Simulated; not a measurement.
## VSi2P4 monolayer in a perpendicular field

Wanted: the out-of-plane response of the VSi2P4 monolayer. A positive field points along +c.

Main program and level: unnamed code; plane-wave DFT, PBE-D3(BJ), built-in PAW.

### 1. Starting point

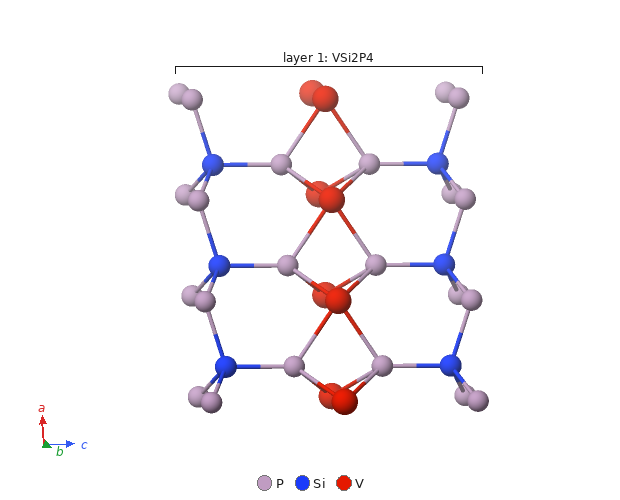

The starting structure, seen from the side, with the c axis across the page (phosphorus pink, silicon blue, vanadium red). 3×1×1 cells are drawn. Bonds to atoms that aren't drawn are left out. Some periodic images of atoms are drawn too.

The cell holds 7 atoms: 4 P, 2 Si and 1 V. Its edges and angles: a = 3.480 Å, b = 3.480 Å, c = 47.432 Å, α = 90.0°, β = 90.0°, γ = 120.0°. Vacuum lies along c.

### 2. Relaxation

The starting cell is a guess, so the in-plane lattice and the atoms are relaxed first, with the slab cut off from its images along the normal.

input.yaml reads:

```yaml
crystal:
  lattice:
    - [3.48, 0.0, 0.0]
    - [-1.74, 3.0137684052, 0.0]
    - [0.0, 0.0, 47.4317629167]
  atoms:
    - { symbol: P, position: [0.0, 0.0, 0.413225206] }
    - { symbol: Si, position: [0.3333333333, 0.6666666667, 0.4268118344] }
    - { symbol: P, position: [0.3333333333, 0.6666666667, 0.4712967928] }
    - { symbol: V, position: [0.0, 0.0, 0.5], spin: 1.0 }
    - { symbol: P, position: [0.3333333333, 0.6666666667, 0.5287032072] }
    - { symbol: Si, position: [0.3333333333, 0.6666666667, 0.5731881656] }
    - { symbol: P, position: [0.0, 0.0, 0.586774794] }
  periodic: [true, true, false]
magnetization:
  spin_polarized: true
kpoints:
  mp_grid: { grid: [12, 12, 1] }
hamiltonian:
  xc: pbe
  dispersion: d3bj
scf:
  occupations: { method: fermi_dirac, width: 0.05 }
  convergence: { dr2_threshold: 1.0e-09 }
relax:
  f_tol: 0.004
  max_steps: 90
  cell: {}
output:
  write_potential: true
  write_density: true
  volumetric_format: npy
```

The run is started by

```
$ dft run input.yaml --threads 2 --pin off --max-ram 3072MiB --backend cpu --events-out ev --progress --plain --runs-dir out
```

Numbers of over 12 decimals in the logs are rounded to 6 here.

The program printed:

```text
Warning: relax.cell: scf.convergence.dr2_threshold = 1e-9 eV is looser than the 2.10591438332e-10 eV advised for a relaxation that steers and ends on the stress (1e-10 eV for each atom of the cell: 7, times the square of relax.cell.stress_2d_tol = 0.05 N/m over 18.2 Å (the atoms' height at the walk's start and 5 Å past either face), 2.742e-2 GPa, over a crystal's default 0.05). What an SCF threshold leaves in a stress goes as its square root, and in the free energy as the threshold itself, and one threshold admits the most on a small cell: [figures from the program's tests cut] Set scf.convergence.dr2_threshold to 2.10591438332e-10 eV or tighter. [rest of the remark cut]
Engine: dft, x86_64-unknown-linux-gnu
Pseudopotentials: kind: paw
Pseudopotential: P, paw, valence charge 5, recommended cutoff 420 eV (normal), P.paw
Pseudopotential: Si, paw, valence charge 4, recommended cutoff 420 eV (normal), Si.paw
Pseudopotential: V, paw, valence charge 13, recommended cutoff 420 eV (normal), V.paw
Functional definition: PBE
  parameter kappa = 0.804
  parameter beta = 0.066725
  exchange = pbe_x(kappa = kappa, mu = beta*pi^2/3)
  correlation = pbe_c(beta = beta)
Crystal: 7 atoms, lattice volume = 497.460 Å³
Basis set: ecut = 420 eV, 9681 PW (Γ), exchange–correlation on 48×48×640 points (8 copies of the dense FFT grid, shifted against one another)
Bands: 28, of which v1, the nominal top of the filled ones, is band 21 counted from 1 (20 counted from 0)
Symmetry: 12 space group operations
Space group: P-6m2 (ITA 187), of the structure as read, at distance tolerance 7.9e-5 Å
Magnetic group: BNS 187.209 (UNI 1439), of the structure as read, at distance tolerance 7.9e-5 Å
k-points: 19 of 144 (time reversal used)
Non-local potential: P, projectors of the file, l = 0: 2, l = 1: 2, l = 2: 2
Non-local potential: Si, projectors of the file, l = 0: 2, l = 1: 2, l = 2: 2
Non-local potential: V, projectors of the file, l = 0: 3, l = 1: 2, l = 2: 3, l = 3: 1
PAW form: soft (Blöchl's): semilocal exchange-correlation on the pseudo side does not see the compensation charge
PAW one-centre angular grid: P, 110 points (default); XC on 64 Gauss nodes
PAW one-centre angular grid: Si, 110 points (default); XC on 64 Gauss nodes
PAW one-centre angular grid: V, 590 points (default); XC on 64 Gauss nodes
Initial density: superposition of atomic densities (neutral atoms: chi_scale 0, normalization atom)
Starting moments: Σ|m| = 1 μB on 1 of 7 sites
Initial wavefunctions: pseudopotential atomic-orbital guess
Functional: x = pbe(κ = 0.804, μ = 0.219515), c = pbe(β = 0.066725)
SCF iter   1: F=—  HF=-7210.985915 eV  |F-HF|=—  |Δ(HF+E_count)|=         —  Δρ=1.62e-2 (↑1.62e-2 ↓1.46e-2)  dr2=5.88e0  dr2_m=4.13e-2  M=0.828 μB ∫|m|=0.995 μB  β_m=0.30  ethr=3.10e-3  ⟨swp⟩=16.9  Hψ=9771  notcnv=0
Mixer restart at iter 1: flushing history
preconditioner: auto → LDOS  [metal: Δε(μ)=0.021 eV  Ē_g=8.235 eV  σ=0.050 eV  W_gap=0.10  n_scr=26 (ndim 8)  ℏωp=9.6 eV  f_vac=0.731  D(μ)=1.50/eV (n_scr^D=10)]
spin=Collinear: LDOS preconditioning applied to the charge; magnetization (m = ρ↑ − ρ↓) channel mixes plain (no charge-response kernel on spin).
SCF iter   2: F=—  HF=-7209.595153 eV  |F-HF|=—  |Δ(HF+E_count)|=    1.39e0  Δρ=9.38e-3 (↑9.38e-3 ↓9.14e-3)  dr2=1.41e0  dr2_m=1.73e-2  M=0.857 μB ∫|m|=1.032 μB  β_m=0.44  ethr=3.10e-3  ⟨swp⟩=4.4  Hψ=2544  notcnv=0  defer=52
SCF iter   3: F=—  HF=-7209.337387 eV  |F-HF|=—  |Δ(HF+E_count)|=   2.58e-1  Δρ=3.27e-3 (↑3.02e-3 ↓3.27e-3)  dr2=1.27e-1  dr2_m=3.24e-3  M=0.885 μB ∫|m|=1.070 μB  β_m=0.53  ethr=3.10e-3  ⟨swp⟩=3.5  Hψ=2090  notcnv=0  defer=52
SCF iter   4: F=—  HF=-7209.360717 eV  |F-HF|=—  |Δ(HF+E_count)|=         —  Δρ=9.58e-4 (↑6.17e-4 ↓9.58e-4)  dr2=8.86e-3  dr2_m=1.04e-3  M=0.920 μB ∫|m|=1.123 μB  β_m=0.53  ethr=3.10e-4  ⟨swp⟩=4.5  Hψ=2730  notcnv=0  defer=50
SCF iter   5: F=—  HF=-7209.366298 eV  |F-HF|=—  |Δ(HF+E_count)|=   5.58e-3  Δρ=5.10e-4 (↑4.62e-4 ↓5.10e-4)  dr2=1.15e-3  dr2_m=7.56e-4  M=0.934 μB ∫|m|=1.148 μB  β_m=0.58  ethr=2.16e-5  ⟨swp⟩=3.2  Hψ=2247  notcnv=0  defer=48
SCF iter   6: F=—  HF=-7209.367541 eV  |F-HF|=—  |Δ(HF+E_count)|=   1.24e-3  Δρ=3.08e-4 (↑2.35e-4 ↓3.08e-4)  dr2=6.31e-4  dr2_m=2.70e-4  M=0.939 μB ∫|m|=1.158 μB  β_m=0.67  ethr=2.81e-6  ⟨swp⟩=3.3  Hψ=2305  notcnv=0  defer=48
SCF iter   7: F=—  HF=-7209.368016 eV  |F-HF|=—  |Δ(HF+E_count)|=   4.76e-4  Δρ=1.13e-4 (↑1.13e-4 ↓8.94e-5)  dr2=2.21e-5  dr2_m=4.19e-5  M=0.945 μB ∫|m|=1.172 μB  β_m=0.76  ethr=1.54e-6  ⟨swp⟩=2.4  Hψ=1868  notcnv=0  defer=48
SCF iter   8: F=—  HF=-7209.367967 eV  |F-HF|=—  |Δ(HF+E_count)|=   4.95e-5  Δρ=4.14e-5 (↑1.17e-5 ↓4.14e-5)  dr2=1.82e-5  dr2_m=2.07e-6  M=0.947 μB ∫|m|=1.178 μB  β_m=0.69  ethr=5.39e-8  ⟨swp⟩=3.7  Hψ=2663  notcnv=0  defer=48
SCF iter   9: F=—  HF=-7209.367967 eV  |F-HF|=—  |Δ(HF+E_count)|=   2.84e-7  Δρ=1.08e-5 (↑1.08e-5 ↓9.74e-6)  dr2=5.66e-7  dr2_m=4.33e-7  M=0.947 μB ∫|m|=1.180 μB  β_m=0.73  ethr=4.44e-8  ⟨swp⟩=2.7  Hψ=1687  notcnv=0  defer=48
SCF iter  10: F=—  HF=-7209.367967 eV  |F-HF|=—  |Δ(HF+E_count)|=   3.01e-7  Δρ=3.64e-6 (↑2.19e-6 ↓3.64e-6)  dr2=8.42e-8  dr2_m=2.72e-8  M=0.948 μB ∫|m|=1.180 μB  β_m=0.73  ethr=1.38e-9  ⟨swp⟩=3.4  Hψ=2504  notcnv=0  defer=48
SCF iter  11: F=—  HF=-7209.367967 eV  |F-HF|=—  |Δ(HF+E_count)|=   7.73e-8  Δρ=1.02e-6 (↑1.02e-6 ↓8.56e-7)  dr2=2.66e-9  dr2_m=3.46e-9  M=0.948 μB ∫|m|=1.181 μB  β_m=0.78  ethr=2.05e-10  ⟨swp⟩=2.7  Hψ=2027  notcnv=0  defer=48
SCF iter  12: F=—  HF=-7209.367967 eV  |F-HF|=—  |Δ(HF+E_count)|=   6.52e-9  Δρ=4.81e-7 (↑4.81e-7 ↓2.23e-7)  dr2=1.62e-9  dr2_m=3.06e-10  M=0.948 μB ∫|m|=1.181 μB  β_m=0.79  ethr=6.48e-12  ⟨swp⟩=3.8  Hψ=2806  notcnv=0  defer=48
SCF iter  13: F=-7209.367967 eV  HF=-7209.367967 eV  |F-HF|=6.49e-10  |Δ(HF+E_count)|=   5.82e-9  Δρ=1.39e-7 (↑1.39e-7 ↓7.67e-8)  dr2=4.31e-10  dr2_m=3.74e-11  M=0.948 μB ∫|m|=1.181 μB  ethr=2.44e-12  ⟨swp⟩=10.9  Hψ=7731  notcnv=0
SCF 1 converged in 13 iterations: F = -7209.367967 eV  dr2 = 4.31e-10
  greatest PAW one-centre occupation: 1.000 electrons in one spin orbital (limit 2), on the V atom at site 3 (counted from 0), in its partial waves of l = 0
relax step   1: F+E_penalty+E_count = -7209.36796696 eV  Δ(F+E_penalty+E_count) = +0.000e0 eV  max|allowed force component| = 3.512e0 eV/Å  Δτ_max = 0.0000 Å  P = +9.799 N/m  Ω = 497.460 Å³  fix = [c, alpha, beta]  reactions: c +0.000 N/m  (13 SCF iters, accepted)
Crystal: 7 atoms, lattice volume = 499.022 Å³
[...]
relax step   4: F+E_penalty+E_count = -7211.14741869 eV  Δ(F+E_penalty+E_count) = -9.825e-2 eV  max|allowed force component| = 2.636e-2 eV/Å  Δτ_max = 0.1344 Å  P = -0.231 N/m  Ω = 484.277 Å³  energy of the carried Pulay correction = +6.147e-4 eV  fix = [c, alpha, beta]  reactions: c -0.000 N/m  (12 SCF iters, accepted)
[...]
relax step   5: F+E_penalty+E_count = -7211.14763297 eV  Δ(F+E_penalty+E_count) = -2.143e-4 eV  max|allowed force component| = 6.063e-3 eV/Å  Δτ_max = 0.0028 Å  P = -0.038 N/m  Ω = 483.559 Å³  energy of the carried Pulay correction = +6.487e-4 eV  fix = [c, alpha, beta]  reactions: c -0.000 N/m  (9 SCF iters, accepted)
[...]
relax step   6: F+E_penalty+E_count = -7211.14763949 eV  Δ(F+E_penalty+E_count) = -6.520e-6 eV  max|allowed force component| = 1.226e-2 eV/Å  Δτ_max = 0.0010 Å  P = -0.015 N/m  Ω = 483.403 Å³  energy of the carried Pulay correction = +6.560e-4 eV  fix = [c, alpha, beta]  (7 SCF iters, rejected (line search))
[...]
relax step   7: F+E_penalty+E_count = -7211.14764526 eV  Δ(F+E_penalty+E_count) = -1.228e-5 eV  max|allowed force component| = 1.871e-3 eV/Å  Δτ_max = 0.0004 Å  P = -0.011 N/m  Ω = 483.431 Å³  energy of the carried Pulay correction = +6.547e-4 eV  fix = [c, alpha, beta]  reactions: c -0.000 N/m  (7 SCF iters, accepted)
Initial wavefunctions: pseudopotential atomic-orbital guess (no wavefunctions were taken with the density)
iter 1 solved again at ethr=1.60e-7 eV; its pass at ethr=3.10e-3 eV (dr2=6.57e-5 eV) is discarded
SCF iter   1: F=—  HF=-7211.147155 eV  |F-HF|=—  |Δ(HF+E_count)|=         —  Δρ=7.91e-6 (↑7.91e-6 ↓7.34e-6)  dr2=5.93e-7  dr2_m=1.04e-8  M=0.822 μB ∫|m|=0.986 μB  β_m=0.65  ethr=1.60e-7  ⟨swp⟩=6.1  Hψ=14225  notcnv=0
spin=Collinear: LDOS preconditioning applied to the charge; magnetization (m = ρ↑ − ρ↓) channel mixes plain (no charge-response kernel on spin).
SCF iter   2: F=—  HF=-7211.147111 eV  |F-HF|=—  |Δ(HF+E_count)|=   4.36e-5  Δρ=3.86e-6 (↑3.86e-6 ↓3.10e-6)  dr2=1.70e-7  dr2_m=2.20e-9  M=0.822 μB ∫|m|=0.986 μB  β_m=0.59  ethr=1.45e-9  ⟨swp⟩=3.4  Hψ=2504  notcnv=0
SCF iter   3: F=—  HF=-7211.147112 eV  |F-HF|=—  |Δ(HF+E_count)|=   1.02e-7  Δρ=1.02e-6 (↑1.02e-6 ↓8.29e-7)  dr2=1.87e-8  dr2_m=1.07e-9  M=0.822 μB ∫|m|=0.986 μB  β_m=0.57  ethr=4.14e-10  ⟨swp⟩=3.0  Hψ=1818  notcnv=0
SCF iter   4: F=—  HF=-7211.147112 eV  |F-HF|=—  |Δ(HF+E_count)|=   1.20e-7  Δρ=4.95e-7 (↑4.61e-7 ↓4.95e-7)  dr2=5.48e-9  dr2_m=2.52e-10  M=0.822 μB ∫|m|=0.986 μB  β_m=0.56  ethr=4.56e-11  ⟨swp⟩=3.3  Hψ=2140  notcnv=0
SCF iter   5: F=—  HF=-7211.147112 eV  |F-HF|=—  |Δ(HF+E_count)|=   5.66e-8  Δρ=3.09e-7 (↑2.34e-7 ↓3.09e-7)  dr2=5.96e-10  dr2_m=7.48e-11  M=0.822 μB ∫|m|=0.986 μB  β_m=0.63  ethr=1.34e-11  ⟨swp⟩=2.7  Hψ=1755  notcnv=0
SCF iter   6: F=-7211.147112 eV  HF=-7211.147112 eV  |F-HF|=5.99e-9  |Δ(HF+E_count)|=   2.37e-8  Δρ=1.32e-7 (↑1.12e-7 ↓1.32e-7)  dr2=5.17e-10  dr2_m=9.27e-12  M=0.822 μB ∫|m|=0.986 μB  ethr=1.45e-12  ⟨swp⟩=11.8  Hψ=8888  notcnv=0
SCF 8 converged in 6 iterations: F = -7211.147112 eV  dr2 = 5.17e-10
relax step   8: F+E_penalty+E_count = -7211.14711175 eV  Δ(F+E_penalty+E_count) = +5.335e-4 eV  max|allowed force component| = 2.039e-3 eV/Å  Δτ_max = 0.0000 Å  P = -0.021 N/m  Ω = 483.431 Å³  fix = [c, alpha, beta]  reactions: c -0.000 N/m  stress off target by 2.15e-2 N/m on what of the cell is left free  SCF on the basis re-selected at this cell (its energy is not comparable with the rows above)  (6 SCF iters)
basis re-selected at this cell: Δ(F+E_penalty+E_count) = +5.335e-4 eV, ΔP = -0.010 N/m vs the last step (what re-selecting the basis moved, of the pressure what is left beyond the Pulay correction that the steps carried, after the strain that the cell walked since its last selection, with what the two solves' SCF thresholds leave and, on support functions, any second-order correction that the steps lacked; it is no m [...]
WARN: The output density's exchange-correlation potential varies sharply where the density is thin. Do not read a vacuum level from v_tot or v_xc, or from such a field of the output density. On a cell that repeats whose density bears no net charge and no dipole along the vacuum's axis use v_es (v_loc + v_h of the components); under efield.dipole_correction with no amplitude use v_es + v_field, which holds any externa [...]
SCF converged after 6 iterations
Magnetization: 0.8217 μB (20.9108 up, 20.0892 down)
Absolute magnetization: 0.9863 μB (∫|ρ↑−ρ↓|, with the PAW one-centre terms)
Spin contamination: 0.0163 ħ² per cell (⟨S²⟩ above its minimum at these occupations)
Per-site moments (μB) at R_I (Å): [(0.00198206, 0.922693), (0.00751983, 0.922693), (-0.025682, 0.925389), (0.653793, 0.990908), (-0.025682, 0.925389), (0.00751983, 0.922693), (0.00198206, 0.922693)]
Free energy (F): -7211.147112 eV
Harris-Foulkes:  -7211.147112 eV  (|F-HF|=5.99e-9)
Internal energy: -7211.134404 eV  (E = F + TS)
E sigma→0 (E₀):  -7211.140758 eV
Entropy (-TS):   -0.012708 eV (-1.815 meV/atom)
Fermi energy:    -5.440614 eV
--- Per-component energies (eV) ---
  E_band       = -744.700035
  E_kinetic    = 703.604755
  E_local      = -129002.303710  (includes V_loc(G=0)·N_el)
  E_nonlocal   = 141.846667
  E_hartree    = 64074.957241
  E_xc         = -488.959300
  E_vxc        = -504.681028  (∫ρ·V_xc dr)
  E_paw        = -4415.972747  (= ΣΔE_a)
  E_vpaw       = -233.083413  (= ΣTr[D̂ρ^β])
  E_aug_tail   = 0.000291  (compensation charges beyond the density's cutoff)
  E_ewald      = 61778.131234
  E_disp       = -2.438835  (pairwise vdW)
  E_smearing   = -0.012708  (= −TS)
  E_closure    = -0.000000  (closes the sum)
  Σ components = -7211.147112   (vs F -7211.147112, Δ=0.00e0)
--- Forces (eV/Å), atoms counted from 1 ---
  atom   1  P     -0.00000000     0.00000000     0.00045817
  atom   2  Si     0.00000000    -0.00000000     0.00078074
  atom   3  P     -0.00000000     0.00000000    -0.00203884
  atom   4  V     -0.00000000    -0.00000000     0.00000000
  atom   5  P     -0.00000000     0.00000000     0.00203884
  atom   6  Si     0.00000000    -0.00000000    -0.00078074
  atom   7  P     -0.00000000     0.00000000    -0.00045817
  max |Σ_I F_I| component: 5.04e-16 eV/Å
--- 2D stress c σ (N/m, compression-positive) ---
       -0.021473       0.000000       0.000000
        0.000000      -0.021473       0.000000
        0.000000       0.000000       0.000000
  P = ½ c Tr σ = -0.0215 N/m
--- Band table (eV; the first three rows and the last of 38) ---
  k-point 0 ↑: bands = [... 17 lower, -6.1100, -5.8951, -5.8951, -5.4208, -2.6650, -2.6650, -2.4978, -2.4978, ... 3 higher]
  k-point 1 ↑: bands = [... 17 lower, -6.3087, -6.0183, -5.9812, -5.4197, -2.9222, -2.8174, -2.5285, -2.5264, ... 3 higher]
  k-point 2 ↑: bands = [... 17 lower, -6.6975, -6.2894, -6.1828, -5.5494, -3.3861, -3.2969, -2.8056, -2.2799, ... 3 higher]
  k-point 18 ↓: bands = [... 17 lower, -7.9730, -6.8670, -6.2222, -4.7137, -3.8792, -3.7432, -3.5706, -3.0247, ... 3 higher]
  the weakly bound empty levels are not read free of the cell's end (no_gap_told)
--- Relaxed structure (7 steps of the walk, 6 accepted, 1 SCFs on fresh bases) ---
  F+E_penalty+E_count = -7211.14711175 eV   max|allowed force component| = 2.039e-3 eV/Å   (the final SCF, on the basis selected at the relaxed cell)
  cell:  # Å, volume = 483.4310 Å³
    - [3.430578, 0, 0.0]
    - [-1.715289, 2.970968, 0.0]
    - [0.0, 0.0, 47.4317629167]
  atoms:
    - { symbol: P, position: [1.0573552618554987e-17, -5.135725556199064e-17, 0.402131] }
    - { symbol: Si, position: [0.333333, 0.666667, 0.424046] }
    - { symbol: P, position: [0.333333, 0.666667, 0.471343] }
    - { symbol: V, position: [1.0573552618554987e-17, -5.135725556199064e-17, 0.5] }
    - { symbol: P, position: [0.333333, 0.666667, 0.528657] }
    - { symbol: Si, position: [0.333333, 0.666667, 0.575954] }
    - { symbol: P, position: [1.0573552618554993e-17, -5.135725556199064e-17, 0.597869] }
```

Elapsed: 3.5 min, on 2 threads of Intel Xeon Platinum 8488C (Sapphire Rapids), shared host; peak memory 0.98 GiB.

Relaxation path:

```tsv
step	energy less that of the first step (eV)	largest force component (eV/Å)	volume (Å³)
1	0.0000	3.5124	497.46
2	-1.2939	1.8344	499.02
3	-1.6812	0.6789	492.13
4	-1.7795	0.0264	484.28
5	-1.7797	0.0061	483.56
6	-1.7797	0.0123	483.40
7	-1.7797	0.0019	483.43
8*	-1.7791	0.0020	483.43
```

Relaxation steps marked * repeat the geometry before them on a plane-wave basis chosen anew for their cell, so energy and pressure can jump there. Relaxation step 6 was tried and not accepted.

Forces are held to the 12 operations that the run works with; a distortion that breaks them can't arise in this run.

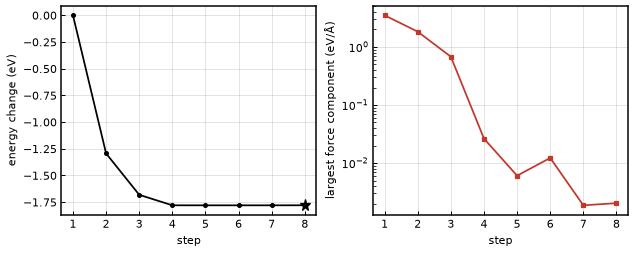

Energy and largest force along the relaxation. Stars mark steps on a basis chosen anew.

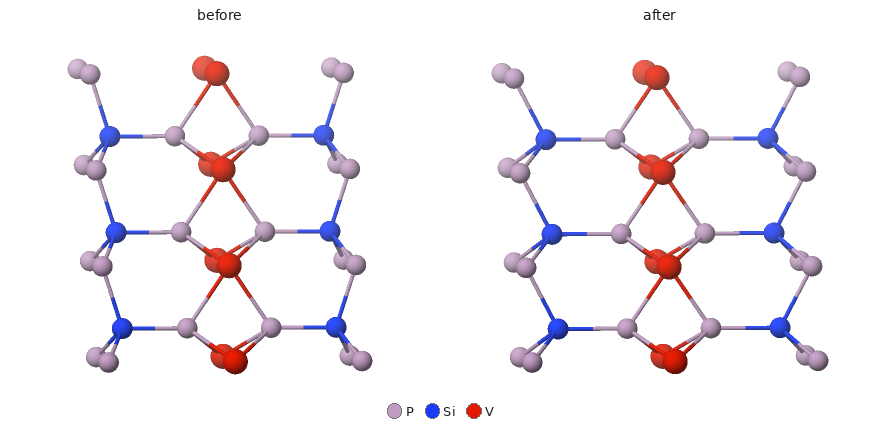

Before and after, at one scale. Bonds to atoms that aren't drawn are left out.

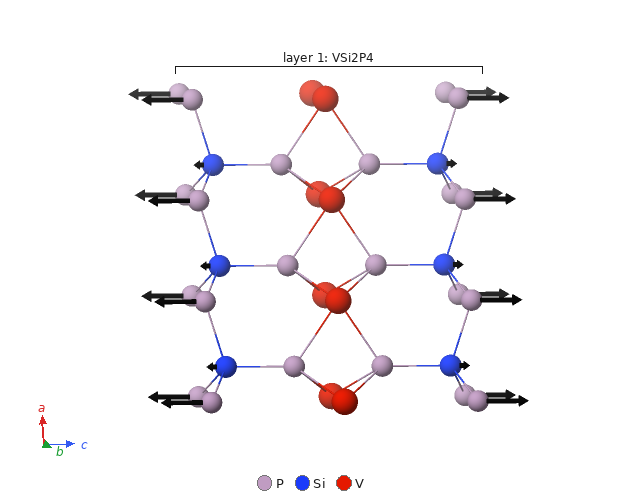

Displacements in the relaxation, exaggerated, measured against the changing cell; the longest in the cell stands for 0.53 Å. Bonds to atoms that aren't drawn are left out. 3×1×1 cells are drawn. Some periodic images of atoms are drawn too.

```tsv
cell as run	before	after	change
a (Å)	3.480	3.431	-1.4 %
b (Å)	3.480	3.431	-1.4 %
```

The atoms that moved most (Å, along periodic axes as changes of fractional coordinates times the final cell, across vacuum about the mean position):

```tsv
atom	dx	dy	dz	length
P1	0.000	0.000	-0.526	0.526
P7	0.000	0.000	0.526	0.526
Si6	0.000	0.000	0.131	0.131
Si2	0.000	0.000	-0.131	0.131
```

This step gave:

```yaml
energy_at_zero_smearing: -7211.1408 eV
total_moment: 0.8217 μB
site_moments: 0.001982, 0.007520, -0.02568, 0.6538, -0.02568, 0.007520, 0.001982 μB
```

Site moment by atom:

```tsv
atom	site moment (μB)
P1	0.002
Si2	0.008
P3	-0.026
V4	0.654
P5	-0.026
Si6	0.008
P7	0.002
```

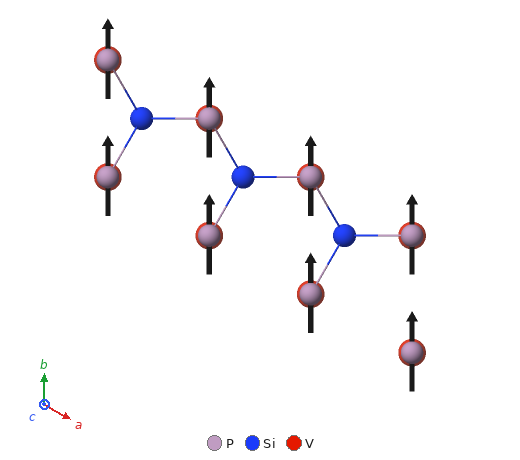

Site moment as arrows, the longest 0.654 μB. Up and down stand for the sign. Arrows give size and sign along the axis of quantisation, drawn up and down the page. Bonds to atoms that aren't drawn are left out. 3×1×1 cells are drawn. Some periodic images of atoms are drawn too.

The lattice constant a goes from 3.480 to 3.431 Å.

[end of part 1 of 2]

[Logs are printed without paths, hosts, clocks, repeated set-up lines and the standing remarks that a program may print on its own settings, such as how far it seeks lower states.]

[Hosts, paths, dates, database ids (printed as entryN), source tags and the programs' standing remarks are cut or masked in the printed files.]

[Maps of the electrostatic potential energy from the program leave out the sawtooth potential of an applied field or a dipole correction, so their vacuum need not be flat; planar profiles and work functions include it.]
